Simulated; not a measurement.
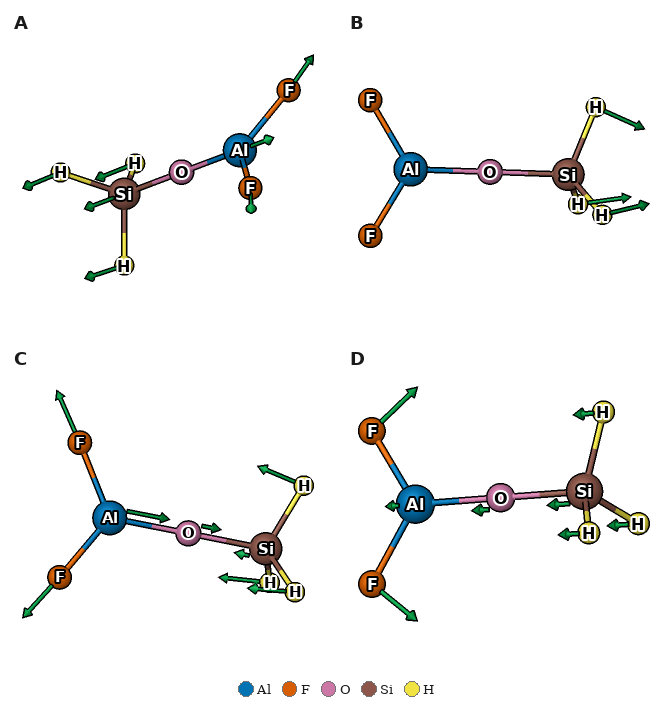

4 normal modes of one molecule or complex, as arrows. Harmonic vibrations computed with RKS PBE0-D4/def2-TZVP at a stationary point of the same level.

**Match the panels to the wavenumbers 230 cm⁻¹, 512 cm⁻¹, 827 cm⁻¹, 988 cm⁻¹.**

A: 512 cm⁻¹
B: 988 cm⁻¹, angle bending
C: 827 cm⁻¹, in-phase stretching of 2 Al–F bonds
D: 230 cm⁻¹, F–Al–F bending

Run time: the PBE0-D4/def2-TZVP vibrational analysis behind this (8 atoms in its input) took 79 s of wall time on 4 threads of Arm Neoverse V1. The host was shared, so the time is rough. The program was a development build.
